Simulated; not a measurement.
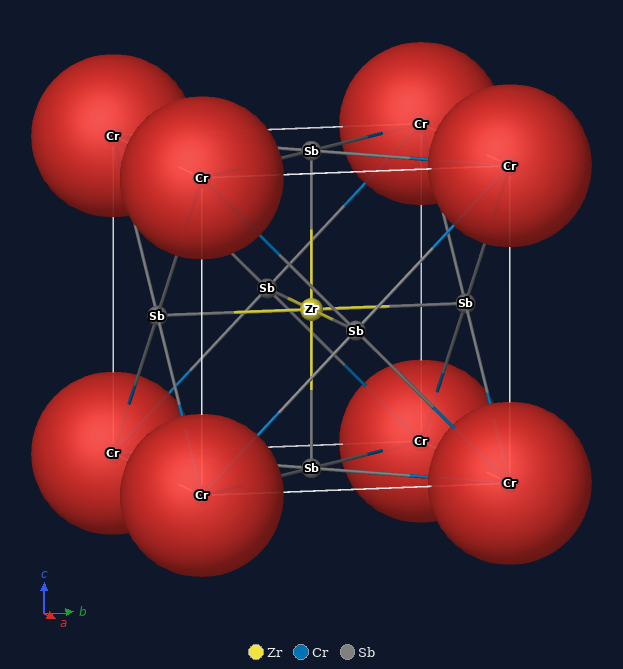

ZrCrSb₃. Isosurface of the magnetisation density (up minus down) at +0.05 e/Å³ (red), seen slightly off an axis. Sticks mark near contacts.

Space group Pm-3m; started from the cubic perovskite_221 prototype, which need not be the ambient phase; spin-polarised.

Computed with DFT PBE, scalar-relativistic, plane waves, PAW.

In a PAW calculation such maps are meaningful between the atoms, not at the nuclei.

**Which atoms carry the moments, and with what signs?**

The largest spin moments sit on Cr: +4.8 μB in one cell of 5 atoms, with smaller moments on other sites: Zr (up to +0.05 μB): parallel main moments, as they must be, since the calculation's own cell holds one magnetic site. The cell of the calculation (5 atoms) carries 4.8 μB of net spin moment.

Run time: the PBE cell relaxation behind this (5 atoms in its input) took 2.4 min of wall time on one thread of Arm Neoverse V1, with a peak memory of 0.73 GiB. The host was shared with other jobs. The program was a development build.
